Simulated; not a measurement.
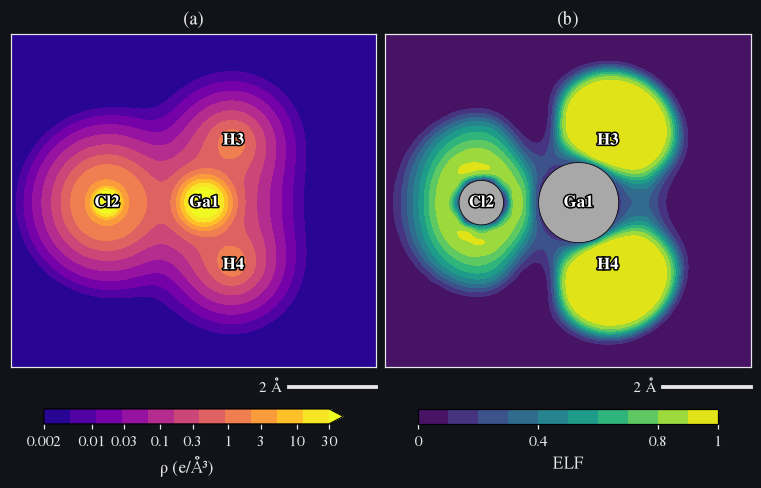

*ClGaH2···SiH4. (a) electron density; (b) ELF on the plane of atoms Cl2, Ga1 and H4. Grey discs cover the atomic cores in the ELF map.*

Not at a stationary point (largest force 0.6 eV/Å).

Theory: RKS BLYP/def2-SVP.

```xyz
9

Ga   -0.0295    0.3922    0.0522
Cl    0.0285    0.9169    2.2160
H     1.3774    0.3115   -0.6475
H    -1.4718    0.2713   -0.5617
Si    0.1328   -2.9542    1.1633
H    -0.6471   -3.4460   -0.0170
H     1.5675   -3.3601    1.0313
H    -0.4558   -3.4794    2.4349
H     0.0634   -1.4756    1.2338
```

**Interpret the plot.**

The section cuts through Ga, Cl and H sites. Ga–Cl (2.23 Å): ρ at the midpoint is about 0.59 e/Å³; the ELF peaks at about 0.85 in the valence shell of Cl, 0.9 Å from its nucleus, and is about 0.55 at the midpoint. Ga–H (1.57 Å): ρ is about 0.97 e/Å³ halfway; the ELF climbs to about 1 towards the hydrogen. The ELF also peaks beside Cl2, away from the bonds: lone-pair regions.

Cost: the BLYP/def2-SVP relaxation behind this (9 atoms in its input) needed 14 s of wall time on 2 threads of Intel Xeon Platinum 8488C (Sapphire Rapids), with a peak memory of 0.16 GiB. The host was shared, and the program was a development build.
